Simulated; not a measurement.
# Phonon-limited resistivity of HfNb2 in the C11b ordering

Wanted: the electron–phonon coupling λ, α²F(ω) and the phonon-limited resistivity of HfNb2 in the C11b ordering, on meshes from cheap to dear.

Method: DFT PBEsol, scalar-relativistic, plane waves, PAW.

The structure was built from a prototype and need not be the compound's stable phase.

### 1. The starting structure

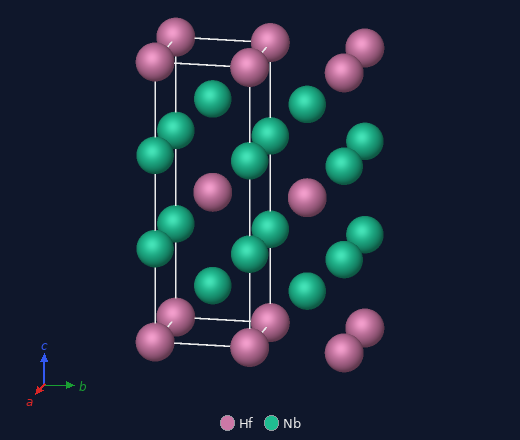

Start, viewed slightly off an axis; hafnium pink, niobium teal. 1×2×1 cells are drawn. This picture shows the conventional cell, with its axes. Some periodic images of atoms are drawn too.

Coordinates:

```cif
data_structure
_symmetry_space_group_name_H-M 'P 1'
_symmetry_Int_Tables_number 1
_cell_length_a 3.3890
_cell_length_b 3.3890
_cell_length_c 5.6200
_cell_angle_alpha 72.452
_cell_angle_beta 72.452
_cell_angle_gamma 90.000
_cell_volume 58.38
loop_
_atom_site_label
_atom_site_type_symbol
_atom_site_fract_x
_atom_site_fract_y
_atom_site_fract_z
_atom_site_occupancy
Hf1 Hf 0.00000 0.00000 0.00000 1
Nb2 Nb 0.66667 0.66667 0.66667 1
Nb3 Nb 0.33333 0.33333 0.33333 1
```

### 2. Rough relaxation

The start is far from rest, so a relaxation with loose thresholds does the first part.

Contents of input.yaml:

```yaml
crystal:
  lattice:
    - [3.38897, 0.0, 0.0]
    - [0.0, 3.38897, 0.0]
    - [1.69448, 1.69448, 5.08345]
  atoms:
    - { symbol: Hf, position: [0.0, 0.0, 0.0] }
    - { symbol: Nb, position: [0.66666667, 0.66666667, 0.66666667] }
    - { symbol: Nb, position: [0.33333333, 0.33333333, 0.33333333] }
kpoints:
  mp_grid: { grid: [6, 6, 6] }
hamiltonian:
  xc: pbesol
scf:
  occupations: { method: gaussian, width: 0.1 }
output:
  forces: true
  stress: true
  eigenvalues: true
relax:
  adjacent_minimum: "off"
  f_tol: 0.05
  max_steps: 80
  cell: { stress_tol: 0.5 }
```

Command:

```bash
> dft run input.yaml --threads 4 --pin off --max-ram 8192MiB --backend cpu --events-out ev --progress --plain --runs-dir out
```

Numbers of over 12 decimals in the logs are rounded to 6 here.

What it wrote:

```text
The last accepted step is kept in <dir> (removed where the run ends without a failure and the disk answers)
Engine: dft, aarch64-unknown-linux-gnu
Pseudopotentials: kind: paw
Pseudopotential: Hf, paw, valence charge 26, recommended cutoff 420 eV (normal), Hf.paw
Pseudopotential: Nb, paw, valence charge 13, recommended cutoff 420 eV (normal), Nb.paw
Functional definition: PBEsol
  exchange = pbesol_x
  correlation = pbesol_c
Crystal: 3 atoms, lattice volume = 58.384 Å³
Basis set: ecut = 420 eV, 1169 PW (Γ), exchange–correlation on 48×48×80 points (8 copies of the dense FFT grid, shifted against one another)
Bands: 32, of which v1, the nominal top of the filled ones, is band 26 counted from 1 (25 counted from 0)
Symmetry: 16 space group operations
Space group: I4/mmm (ITA 139), of the structure as read, at distance tolerance 3.9e-5 Å
k-points: 30 of 216
Non-local potential: Hf, projectors of the file, l = 0: 3, l = 1: 2, l = 2: 2, l = 3: 3
Non-local potential: Nb, projectors of the file, l = 0: 3, l = 1: 2, l = 2: 2, l = 3: 1
PAW form: soft (Blöchl's): semilocal exchange-correlation on the pseudo side does not see the compensation charge
PAW frozen core: Hf, regenerated for the run's functional, and the local potential with it (the file was generated under x = pbe(κ = 0.804, μ = 0.219515), c = pbe(β = 0.066725))
PAW frozen core: Nb, regenerated for the run's functional, and the local potential with it (the file was generated under x = pbe(κ = 0.804, μ = 0.219515), c = pbe(β = 0.066725))
PAW one-centre angular grid: Hf, 590 points (default); XC on 64 Gauss nodes
PAW one-centre angular grid: Nb, 590 points (default); XC on 64 Gauss nodes
Initial density: superposition of atomic densities (neutral atoms: chi_scale 0, normalization atom), corrected by the library's trained network
Initial wavefunctions: pseudopotential atomic-orbital guess
Functional: x = pbesol(κ = 0.804, μ = 0.123457), c = pbesol(β = 0.046)
SCF iter   1: F=—  HF=-24588.567790 eV  |F-HF|=—  |Δ(HF+E_count)|=         —  Δρ=4.59e-3  dr2=1.44e-2  ethr=1.77e-3  ⟨swp⟩=4.8  Hψ=3158  notcnv=0
preconditioner: auto → Kerker (q_TF=auto, 2.676 Å⁻¹)  [metal: Δε(μ)=0.013 eV  Ē_g=17.844 eV  σ=0.100 eV  W_gap=0.07  n_scr=24 (ndim 8)  ℏωp=33.0 eV  f_vac=0.000  D(μ)=7.05/eV (n_scr^D=110)]
SCF iter   2: F=—  HF=-24588.566500 eV  |F-HF|=—  |Δ(HF+E_count)|=   1.29e-3  Δρ=2.49e-3  dr2=4.61e-3  ethr=2.78e-5  ⟨swp⟩=2.0  Hψ=1372  notcnv=0
SCF iter   3: F=—  HF=-24588.565536 eV  |F-HF|=—  |Δ(HF+E_count)|=   9.64e-4  Δρ=5.95e-4  dr2=2.66e-4  ethr=8.86e-6  ⟨swp⟩=2.0  Hψ=1470  notcnv=0
SCF iter   4: F=—  HF=-24588.565254 eV  |F-HF|=—  |Δ(HF+E_count)|=   2.82e-4  Δρ=2.26e-4  dr2=2.89e-5  ethr=5.11e-7  ⟨swp⟩=2.0  Hψ=1704  notcnv=0
SCF iter   5: F=—  HF=-24588.565236 eV  |F-HF|=—  |Δ(HF+E_count)|=   1.77e-5  Δρ=4.15e-5  dr2=1.11e-6  ethr=5.55e-8  ⟨swp⟩=2.0  Hψ=1343  notcnv=0
SCF iter   6: F=-24588.565236 eV  HF=-24588.565236 eV  |F-HF|=8.04e-8  |Δ(HF+E_count)|=   5.30e-7  Δρ=1.10e-5  dr2=5.69e-8  ethr=1.92e-10  ⟨swp⟩=5.1  Hψ=4276  notcnv=0
SCF 1 converged in 6 iterations: F = -24588.565236 eV  dr2 = 5.69e-8
  greatest PAW one-centre occupation: 0.998 electrons in one spin orbital (limit 2), on the Hf atom at site 0 (counted from 0), in its partial waves of l = 0
relax step   1: F+E_penalty+E_count = -24588.56523574 eV  Δ(F+E_penalty+E_count) = +0.000e0 eV  max|allowed force component| = 1.375e0 eV/Å  Δτ_max = 0.0000 Å  P = -6.470 GPa  Ω = 58.384 Å³  (6 SCF iters, dr2 threshold 1.00e-7 eV, accepted)
Crystal: 3 atoms, lattice volume = 53.762 Å³
Basis set: ecut = 420 eV, 1045 PW (Γ), exchange–correlation on 48×48×80 points (8 copies of the dense FFT grid, shifted against one another)
Initial density: handed on by an earlier stage of this run
Initial wavefunctions: those handed on with the density
iter 1 solved again at ethr=2.31e-3 eV; its pass at ethr=3.10e-3 eV (dr2=1.20e0 eV) is discarded
SCF iter   1: F=—  HF=-24588.855735 eV  |F-HF|=—  |Δ(HF+E_count)|=         —  Δρ=2.88e-2  dr2=1.22e0  ethr=2.31e-3  ⟨swp⟩=1.0  Hψ=4928  notcnv=0
preconditioner: auto → Kerker (q_TF=auto, 2.713 Å⁻¹)  [metal: Δε(μ)=0.031 eV  Ē_g=18.015 eV  σ=0.100 eV  W_gap=0.17  n_scr=24 (ndim 8)  ℏωp=34.3 eV  f_vac=0.000  D(μ)=3.69/eV (n_scr^D=32)]
SCF iter   2: F=—  HF=-24588.735438 eV  |F-HF|=—  |Δ(HF+E_count)|=   1.20e-1  Δρ=1.67e-2  dr2=4.08e-1  ethr=2.31e-3  ⟨swp⟩=1.6  Hψ=1003  notcnv=0
SCF iter   3: F=—  HF=-24588.679960 eV  |F-HF|=—  |Δ(HF+E_count)|=   5.55e-2  Δρ=3.10e-3  dr2=5.20e-3  ethr=7.85e-4  ⟨swp⟩=2.1  Hψ=1564  notcnv=0  defer=2
SCF iter   4: F=—  HF=-24588.670993 eV  |F-HF|=—  |Δ(HF+E_count)|=   8.97e-3  Δρ=2.14e-3  dr2=2.23e-3  ethr=9.99e-6  ⟨swp⟩=2.0  Hψ=1900  notcnv=0  defer=3
SCF iter   5: F=—  HF=-24588.670787 eV  |F-HF|=—  |Δ(HF+E_count)|=   2.06e-4  Δρ=5.88e-4  dr2=3.63e-4  ethr=4.28e-6  ⟨swp⟩=2.0  Hψ=1716  notcnv=0  defer=3
SCF iter   6: F=—  HF=-24588.670712 eV  |F-HF|=—  |Δ(HF+E_count)|=   7.44e-5  Δρ=8.88e-5  dr2=4.22e-6  ethr=6.97e-7  ⟨swp⟩=2.0  Hψ=1686  notcnv=0  defer=3
SCF iter   7: F=—  HF=-24588.670702 eV  |F-HF|=—  |Δ(HF+E_count)|=   1.04e-5  Δρ=2.51e-5  dr2=3.27e-7  ethr=8.12e-9  ⟨swp⟩=2.0  Hψ=1703  notcnv=0  defer=3
SCF iter   8: F=-24588.670702 eV  HF=-24588.670702 eV  |F-HF|=3.21e-9  |Δ(HF+E_count)|=   4.52e-7  Δρ=5.38e-6  dr2=1.03e-8  ethr=5.77e-10  ⟨swp⟩=6.6  Hψ=3722  notcnv=0
SCF 2 converged in 8 iterations: F = -24588.670702 eV  dr2 = 1.03e-8
relax step   2: F+E_penalty+E_count = -24588.67070152 eV  Δ(F+E_penalty+E_count) = -1.055e-1 eV  max|allowed force component| = 1.226e0 eV/Å  Δτ_max = 0.1950 Å  P = +10.045 GPa  Ω = 53.762 Å³  energy of the carried Pulay correction = +8.709e-4 eV  (8 SCF iters, dr2 threshold 3.00e-7 eV, accepted)
Crystal: 3 atoms, lattice volume = 57.148 Å³
Basis set: ecut = 420 eV, 1125 PW (Γ), exchange–correlation on 48×48×80 points (8 copies of the dense FFT grid, shifted against one another)
iter 1 solved again at ethr=3.68e-4 eV; its pass at ethr=3.10e-3 eV (dr2=1.91e-1 eV) is discarded
SCF iter   1: F=—  HF=-24588.831287 eV  |F-HF|=—  |Δ(HF+E_count)|=         —  Δρ=1.18e-2  dr2=1.90e-1  ethr=3.68e-4  ⟨swp⟩=1.0  Hψ=4796  notcnv=0
preconditioner: auto → Kerker (q_TF=auto, 2.686 Å⁻¹)  [metal: Δε(μ)=0.024 eV  Ē_g=18.085 eV  σ=0.100 eV  W_gap=0.14  n_scr=24 (ndim 8)  ℏωp=33.3 eV  f_vac=0.000  D(μ)=5.68/eV (n_scr^D=78)]
SCF iter   2: F=—  HF=-24588.813989 eV  |F-HF|=—  |Δ(HF+E_count)|=   1.73e-2  Δρ=6.66e-3  dr2=5.83e-2  ethr=3.66e-4  ⟨swp⟩=1.1  Hψ=963  notcnv=0
SCF iter   3: F=—  HF=-24588.806267 eV  |F-HF|=—  |Δ(HF+E_count)|=   7.72e-3  Δρ=1.10e-3  dr2=8.51e-4  ethr=1.12e-4  ⟨swp⟩=2.5  Hψ=1279  notcnv=0
SCF iter   4: F=—  HF=-24588.805319 eV  |F-HF|=—  |Δ(HF+E_count)|=   9.48e-4  Δρ=7.68e-4  dr2=2.94e-4  ethr=1.64e-6  ⟨swp⟩=2.0  Hψ=1734  notcnv=0
SCF iter   5: F=—  HF=-24588.805251 eV  |F-HF|=—  |Δ(HF+E_count)|=   6.85e-5  Δρ=1.26e-4  dr2=8.79e-6  ethr=5.66e-7  ⟨swp⟩=2.0  Hψ=1373  notcnv=0
SCF iter   6: F=—  HF=-24588.805249 eV  |F-HF|=—  |Δ(HF+E_count)|=   1.55e-6  Δρ=2.63e-5  dr2=2.71e-7  ethr=5.77e-10  ⟨swp⟩=4.1  Hψ=4535  notcnv=0
SCF iter   7: F=-24588.805249 eV  HF=-24588.805249 eV  |F-HF|=5.99e-8  |Δ(HF+E_count)|=   7.15e-9  Δρ=6.37e-6  dr2=2.01e-8  ethr=5.21e-10  ⟨swp⟩=4.5  Hψ=3469  notcnv=0
the search or the solves at the SCF's close seem to have found levels that the self-consistency loop had missed (the run counts 1). By its estimate they hold under 1e-12 electrons; where the run keeps them, the occupations were computed again with them
SCF 3 converged in 7 iterations: F = -24588.805249 eV  dr2 = 2.01e-8
relax step   3: F+E_penalty+E_count = -24588.80524909 eV  Δ(F+E_penalty+E_count) = -1.345e-1 eV  max|allowed force component| = 2.443e-1 eV/Å  Δτ_max = 0.0752 Å  P = -2.412 GPa  Ω = 57.148 Å³  energy of the carried Pulay correction = +2.260e-4 eV  (7 SCF iters, dr2 threshold 3.00e-7 eV, accepted)
[...]
relax step   4: F+E_penalty+E_count = -24588.81567399 eV  Δ(F+E_penalty+E_count) = -1.042e-2 eV  max|allowed force component| = 1.096e-1 eV/Å  Δτ_max = 0.0119 Å  P = -0.202 GPa  Ω = 56.384 Å³  energy of the carried Pulay correction = +3.682e-4 eV  (6 SCF iters, dr2 threshold 3.00e-7 eV, accepted)
[...]
relax step   5: F+E_penalty+E_count = -24588.81663616 eV  Δ(F+E_penalty+E_count) = -9.622e-4 eV  max|allowed force component| = 8.777e-3 eV/Å  Δτ_max = 0.0130 Å  P = -0.140 GPa  Ω = 56.500 Å³  energy of the carried Pulay correction = +3.465e-4 eV  (6 SCF iters, dr2 threshold 3.00e-7 eV, accepted)
[...]
relax step   6: F+E_penalty+E_count = -24588.81755119 eV  Δ(F+E_penalty+E_count) = -9.150e-4 eV  max|allowed force component| = 3.352e-2 eV/Å  Δτ_max = 0.0015 Å  P = +0.136 GPa  Ω = 56.433 Å³  energy of the carried Pulay correction = +3.590e-4 eV  (6 SCF iters, dr2 threshold 3.00e-7 eV, accepted)
Initial wavefunctions: pseudopotential atomic-orbital guess (no wavefunctions were taken with the density)
iter 1 solved again at ethr=4.35e-8 eV; its pass at ethr=3.10e-3 eV (dr2=2.26e-5 eV) is discarded
SCF iter   1: F=—  HF=-24588.817198 eV  |F-HF|=—  |Δ(HF+E_count)|=         —  Δρ=4.17e-5  dr2=1.21e-7  ethr=4.35e-8  ⟨swp⟩=3.0  Hψ=5672  notcnv=0
preconditioner: auto → Kerker (q_TF=auto, 2.691 Å⁻¹)  [metal: Δε(μ)=0.012 eV  Ē_g=18.052 eV  σ=0.100 eV  W_gap=0.07  n_scr=24 (ndim 8)  ℏωp=33.5 eV  f_vac=0.000  D(μ)=5.02/eV (n_scr^D=62)]
SCF iter   2: F=—  HF=-24588.817182 eV  |F-HF|=—  |Δ(HF+E_count)|=   1.62e-5  Δρ=2.66e-5  dr2=1.66e-7  ethr=2.34e-10  ⟨swp⟩=2.7  Hψ=1818  notcnv=0
SCF iter   3: F=—  HF=-24588.817182 eV  |F-HF|=—  |Δ(HF+E_count)|=   2.48e-8  Δρ=1.52e-5  dr2=3.64e-8  ethr=2.34e-10  ⟨swp⟩=2.0  Hψ=1531  notcnv=0
iter 4 did not close the SCF: its close was put off for the readings that it lacked (scf_convergence_deferred on its scf_iter line)
SCF iter   4: F=-24588.817182 eV  HF=-24588.817182 eV  |F-HF|=9.82e-11  |Δ(HF+E_count)|=   3.46e-9  Δρ=1.91e-6  dr2=6.86e-10  ethr=7.01e-11  ⟨swp⟩=2.9  Hψ=1733  notcnv=0
iter 5 did not close the SCF: its close was put off for the readings that it lacked (scf_convergence_deferred on its scf_iter line)
SCF iter   5: F=-24588.817182 eV  HF=-24588.817182 eV  |F-HF|=6.55e-11  |Δ(HF+E_count)|=  2.58e-10  Δρ=3.84e-7  dr2=3.14e-11  ethr=1.32e-12  ⟨swp⟩=2.0  Hψ=1734  notcnv=0
SCF iter   6: F=-24588.817182 eV  HF=-24588.817182 eV  |F-HF|=0.00e0  |Δ(HF+E_count)|=  1.46e-11  Δρ=4.99e-8  dr2=1.53e-12  ethr=1.00e-12  ⟨swp⟩=2.1  Hψ=2887  notcnv=0
SCF 7 converged in 6 iterations: F = -24588.817182 eV  dr2 = 1.53e-12
relax step   7: F+E_penalty+E_count = -24588.81718217 eV  Δ(F+E_penalty+E_count) = +3.690e-4 eV  max|allowed force component| = 3.354e-2 eV/Å  Δτ_max = 0.0000 Å  P = +0.135 GPa  Ω = 56.433 Å³  stress off target by 1.94e-1 GPa  SCF on the basis re-selected at this cell (its energy is not comparable with the rows above)  (6 SCF iters)
basis re-selected at this cell: Δ(F+E_penalty+E_count) = +3.690e-4 eV, ΔP = -0.000 GPa vs the last step (what re-selecting the basis moved, of the pressure what is left beyond the Pulay correction that the steps carried, after the strain that the cell walked since its last selection, with what the two solves' SCF thresholds leave and, on support functions, any second-order correction that the steps lacked; it is no m [...]
SCF converged after 6 iterations
Free energy (F): -24588.817182 eV
Harris-Foulkes:  -24588.817182 eV  (|F-HF|=0.00e0)
Internal energy: -24588.792099 eV  (E = F + TS)
E sigma→0 (E₀):  -24588.804641 eV
Entropy (-TS):   -0.025083 eV (-8.361 meV/atom)
Fermi energy:    19.053092 eV
--- Per-component energies (eV) ---
  E_band       = -72.890021
  E_kinetic    = 1218.412071
  E_local      = -6825.439417  (includes V_loc(G=0)·N_el)
  E_nonlocal   = -993.704421
  E_hartree    = 3010.405850
  E_xc         = -647.845367
  E_vxc        = -692.499055  (∫ρ·V_xc dr)
  E_paw        = -12843.827703  (= ΣΔE_a)
  E_vpaw       = 1199.529146  (= ΣTr[D̂ρ^β])
  E_aug_tail   = 0.000011  (compensation charges beyond the density's cutoff)
  E_ewald      = -7508.421633
  E_core_change = 1.628509  (= ΣΔE_core)
  E_smearing   = -0.025083  (= −TS)
  E_closure    = -0.000000  (closes the sum)
  Σ components = -24588.817182   (vs F -24588.817182, Δ=0.00e0)
--- Forces (eV/Å), atoms counted from 1 ---
  atom   1  Hf    -0.00000000     0.00000000     0.00000000
  atom   2  Nb    -0.00000002    -0.00000002     0.03354266
  atom   3  Nb     0.00000002     0.00000002    -0.03354266
  max |Σ_I F_I| component: 4.34e-19 eV/Å
--- Stress (GPa, compression-positive) ---
        0.106120       0.000000      -0.000000
        0.000000       0.106120      -0.000000
       -0.000000      -0.000000       0.194210
  P = ⅓ Tr σ = 0.1355 GPa (1.355 kbar)
--- Band table (eV; the first three rows and the last of 30) ---
  k-point 0: bands = [... 22 lower, 16.7757, 17.4900, 19.3261, 19.7420, 19.7420, 21.0255, 21.0255, 22.1966, ... 2 higher]
  k-point 1: bands = [... 22 lower, 16.6224, 17.9526, 19.3909, 19.7131, 19.7131, 20.5355, 20.5355, 22.3788, ... 2 higher]
  k-point 2: bands = [... 22 lower, 15.8706, 18.9228, 19.5403, 19.6712, 19.6712, 20.0109, 20.0109, 21.4107, ... 2 higher]
  k-point 29: bands = [... 22 lower, 17.7157, 17.9846, 18.0120, 18.2782, 19.9459, 20.7143, 22.1942, 22.5480, ... 2 higher]
--- Relaxed structure (6 steps of the walk, 6 accepted, 1 SCFs on fresh bases) ---
  F+E_penalty+E_count = -24588.81718217 eV   max|allowed force component| = 3.354e-2 eV/Å   (the final SCF, on the basis selected at the relaxed cell)
  cell:  # Å, volume = 56.4334 Å³
    - [3.342835, -4.0424535618133317e-13, 1.6439792579555877e-6]
    - [-4.0424535609105386e-13, 3.342835, 1.643979257951939e-6]
    - [1.671415, 1.671415, 5.050179]
  atoms:
    - { symbol: Hf, position: [0, 0, 0] }
    - { symbol: Nb, position: [0.681048, 0.681048, 0.637904] }
    - { symbol: Nb, position: [0.318952, 0.318952, 0.362096] }
```

Run time: 5.9 s. Hardware: 4 threads of Arm Neoverse V2, shared host; peak memory 0.41 GiB.

The steps of the relaxation:

```csv
step,energy less that of the first step (eV),largest force component (eV/Å),pressure (GPa),volume (Å³)
1,0.0000,1.3746,-6.47,58.38
2,-0.1055,1.2261,10.04,53.76
3,-0.2400,0.2443,-2.41,57.15
4,-0.2504,0.1096,-0.20,56.38
5,-0.2514,0.0088,-0.14,56.50
6,-0.2523,0.0335,0.14,56.43
7*,-0.2519,0.0335,0.14,56.43
```

Relaxation steps marked * repeat the geometry before them on a plane-wave basis chosen anew for their cell, so energy and pressure can jump there.

The run keeps the 16 symmetry operations that it works with, so distortions that break them were not tested.

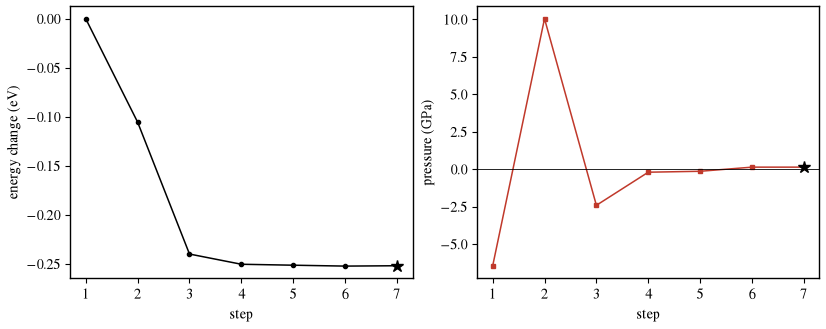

Energy and pressure along the relaxation. Stars mark steps on a basis chosen anew.

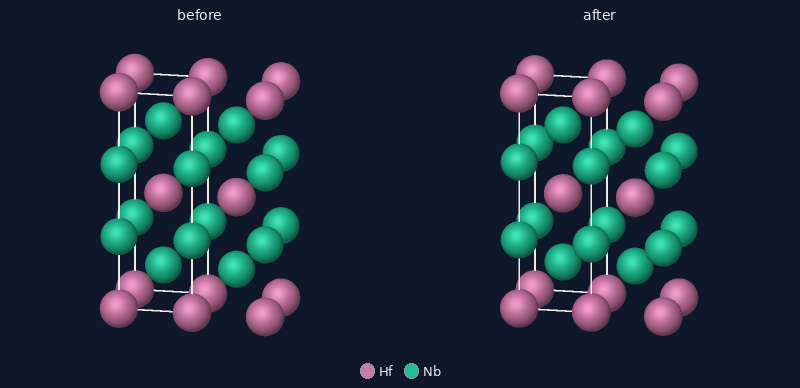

The structure before and after the relaxation, drawn at the same scale.

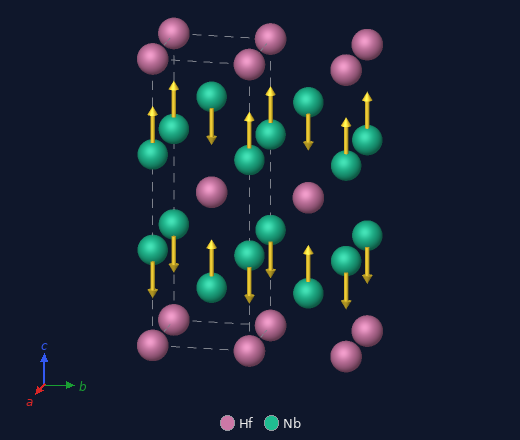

Displacements in the relaxation, exaggerated, measured against the changing cell; the longest in the cell stands for 0.15 Å. 1×2×1 conventional cells are drawn. Some periodic images of atoms are drawn too.

```csv
"conventional cell, symmetrised",before,after,change
a (Å),3.389,3.343,-1.4 %
b (Å),3.389,3.343,-1.4 %
c (Å),10.167,10.100,-0.7 %
volume (Å³/atom),19.46,18.81,-3.3 %
```

The atoms that moved most (Å, as changes of fractional coordinates times the final cell):

```csv
atom,dx,dy,dz,length
Nb3,0.000,0.000,0.145,0.145
Nb2,0.000,0.000,-0.145,0.145
```

Final coordinates:

```
Hf Nb
1.0
     3.34283    0.00000    0.00000
     0.00000    3.34283    0.00000
     1.67141    1.67141    5.05018
Hf Nb
1 2
Direct
  0.00000 0.00000 0.00000
  0.68105 0.68105 0.63790
  0.31895 0.31895 0.36210
```

Numbers from this step:

* pressure: 0.1355 GPa
* volume per atom: 18.81 Å³
* metallic on mesh: yes
* gap on the k-mesh: 0 eV

The largest force is now 0.034 eV/Å and the largest stress component 0.19 GPa.

### 3. Relaxation

Lattice constant and positions set the bands and the force constants, so the cell is relaxed first.

input.yaml, the sections that differ from step 2:

```yaml
crystal:
  lattice:
    - [3.3428345434, 0.0, 1.644e-06]
    - [0.0, 3.3428345434, 1.644e-06]
    - [1.6714147881, 1.6714147881, 5.0501785232]
  atoms:
    - { symbol: Hf, position: [0.0, 0.0, 0.0] }
    - { symbol: Nb, position: [0.6810478758, 0.6810478758, 0.6379042484] }
    - { symbol: Nb, position: [0.3189521242, 0.3189521242, 0.3620957516] }
kpoints:
  mp_grid: { grid: [10, 10, 10] }
relax:
  adjacent_minimum: "off"
  f_tol: 0.005
  max_steps: 80
  cell: { stress_tol: 0.05 }
# hamiltonian, scf, output: as in step 2
```

What it wrote:

```text
[the first part of the log is left out]
  E_paw        = -12843.882351  (= ΣΔE_a)
  E_vpaw       = 1199.382972  (= ΣTr[D̂ρ^β])
  E_aug_tail   = 0.000010  (compensation charges beyond the density's cutoff)
  E_ewald      = -7506.434054
  E_core_change = 1.628509  (= ΣΔE_core)
  E_smearing   = -0.025521  (= −TS)
  E_closure    = -0.000000  (closes the sum)
  Σ components = -24588.830631   (vs F -24588.830631, Δ=0.00e0)
--- Forces (eV/Å), atoms counted from 1 ---
  atom   1  Hf     0.00000000    -0.00000000     0.00000000
[...]
P = ⅓ Tr σ = -0.0344 GPa (-0.344 kbar)
--- Band table (eV; the first three rows and the last of 102) ---
[...]
--- Relaxed structure (3 steps of the walk, 3 accepted, 1 SCFs on fresh bases) ---
[...]
cell:  # Å, volume = 56.4066 Å³
    - [3.334562, -4.0324723028670586e-13, 1.6399093807460104e-6]
    - [-4.0324723028625955e-13, 3.334562, 1.6399093807451003e-6]
    - [1.667279, 1.667279, 5.072853]
  atoms:
    - { symbol: Hf, position: [0, 0, 0] }
    - { symbol: Nb, position: [0.680066, 0.680066, 0.639867] }
    - { symbol: Nb, position: [0.319934, 0.319934, 0.360133] }
```

Run time: 9.1 s. Hardware: 4 threads; peak memory 0.48 GiB; 34 s of CPU time.

Relaxation path:

```csv
step,energy less that of the first step (eV),largest force component (eV/Å),pressure (GPa),volume (Å³)
1,0.0000,0.1094,0.11,56.43
2,-0.0007,0.0824,-0.04,56.35
3,-0.0017,0.0034,-0.03,56.41
4,-0.0017,0.0031,-0.03,56.41
```

The log counts 1 steps on a newly chosen plane-wave basis, not all of them marked here; energy and pressure can jump at such steps.

```csv
"conventional cell, symmetrised",before,after,change
a (Å),3.343,3.335,-0.2 %
b (Å),3.343,3.335,-0.2 %
c (Å),10.100,10.146,+0.4 %
volume (Å³/atom),18.81,18.80,-0.0 %
```

The relaxed structure:

```cif
data_structure
_symmetry_space_group_name_H-M 'P 1'
_symmetry_Int_Tables_number 1
_cell_length_a 3.3346
_cell_length_b 3.3346
_cell_length_c 5.5941
_cell_angle_alpha 72.660
_cell_angle_beta 72.660
_cell_angle_gamma 90.000
_cell_volume 56.41
loop_
_atom_site_label
_atom_site_type_symbol
_atom_site_fract_x
_atom_site_fract_y
_atom_site_fract_z
_atom_site_occupancy
Hf1 Hf 0.00000 0.00000 0.00000 1
Nb2 Nb 0.68007 0.68007 0.63987 1
Nb3 Nb 0.31993 0.31993 0.36013 1
```

Numbers from this step:

- pressure: -0.03437 GPa
- volume per atom: 18.80 Å³

The largest force is now 0.0031 eV/Å and the largest stress component 0.039 GPa.

[end of part 1 of 5]

[Logs are printed without paths, hosts, clocks, repeated set-up lines and the standing remarks that a program may print on its own settings, such as how far it seeks lower states.]

[Hosts, paths, dates, database ids (printed as entryN), source tags and the programs' standing remarks are cut or masked in the printed files.]
